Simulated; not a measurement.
# 1T-VF2 monolayer: dipole of the cell against applied field, fitted and tested on a withheld row

System: 1T-VF2 monolayer, 2 F and 1 V in the cell. Cell as run: a = 2.591, b = 2.591, c = 20.674 Å, angles 90.0, 90.0, 120.0°, 3 atoms. From the study “1T-VF2 monolayer in a perpendicular field”.

Method: plane-wave DFT, LDA, built-in PAW; response to a field along the normal, atoms held. The program's warnings: xc potential rough in thin density. There is no gap over 0.03 eV, with or without the field. The first relaxation ran with spin and lost its moment, and the later runs have none; other magnetic states were not tried.

Results; the value marked ? is withheld:

| applied field (V/Å) | dipole of the cell (e·Å) |
| --- | --- |
| -0.25 | -0.02606 |
| -0.03 | -0.00313 |
| 0 | 0.00000 |
| 0.03 | 0.00313 |
| 0.15 | 0.01563 |
| 0.25 | ? |

**Question.** What dipole of the cell should the row at applied field = 0.25 V/Å hold? Fit a suitable law to the other rows.

**Law.** In a weak field the induced dipole is proportional to the field, so the points should lie on a straight line whose intercept is the permanent dipole. In symbols, p = c0 + c1 F, with dipole of the cell in e·Å.

**Fit.** Least squares on 5 rows: the means are -0.02 for F and -0.002086 for the value; the sums about the means are Sxx = 0.0848 and Sxy = 0.0088387. So c1 = Sxy/Sxx = 0.10423 and c0 = -0.002086 − c1 × (-0.02) = -1.4009e-6.

| applied field (V/Å) | computed | fit | computed − fit |
| --- | --- | --- | --- |
| -0.25 | -0.02606 | -0.026059 | -0.000001 |
| -0.03 | -0.00313 | -0.003128 | -0.000002 |
| 0 | 0.00000 | -0.000001 | 0.000001 |
| 0.03 | 0.00313 | 0.003125 | 0.000005 |
| 0.15 | 0.01563 | 0.015633 | -0.000003 |

The slope, 0.104 e Å²/V, is the response of the cell; times 14.40 eV Å it is a polarisability volume α of 1.5 Å³. Over the cell's area of 5.812 Å², 4πα/A = 3.24 Å, which in a slab model is d (1 − 1/ε).

**Prediction.** At applied field = 0.25 V/Å the law predicts 0.026056 e·Å. The computed value is 0.02606 e·Å, within one unit of its last digit of the prediction. The row lies beyond the fitted rows, so this is an extrapolation. The miss is of the size of the rounding of the printed values.

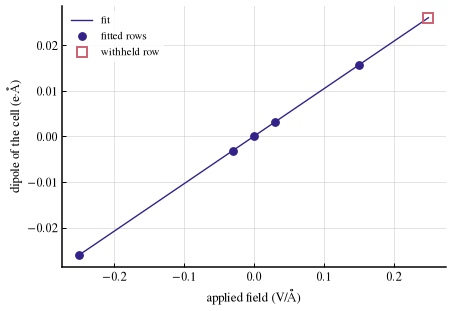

The rows, the fitted law and the withheld row.

Wall times in the study that this comes from, which may hold more runs than are used here (LDA, VF2, 3 atoms, k-mesh 18×18×1, cutoff 420 eV), all on 2 threads of AMD EPYC 7B13 (Zen 3), shared host:

| run | runs | wall time |
| --- | --- | --- |
| SCF, bands and DOS | 2 | 12 s each |
| SCF and bands | 4 | 5.5 to 6.1 s each |

[Hosts, paths, dates, database ids (printed as entryN), source tags and the programs' standing remarks are cut or masked in the printed files.]

[Maps of the electrostatic potential energy from the program leave out the sawtooth potential of an applied field or a dipole correction, so their vacuum need not be flat; planar profiles and work functions include it.]
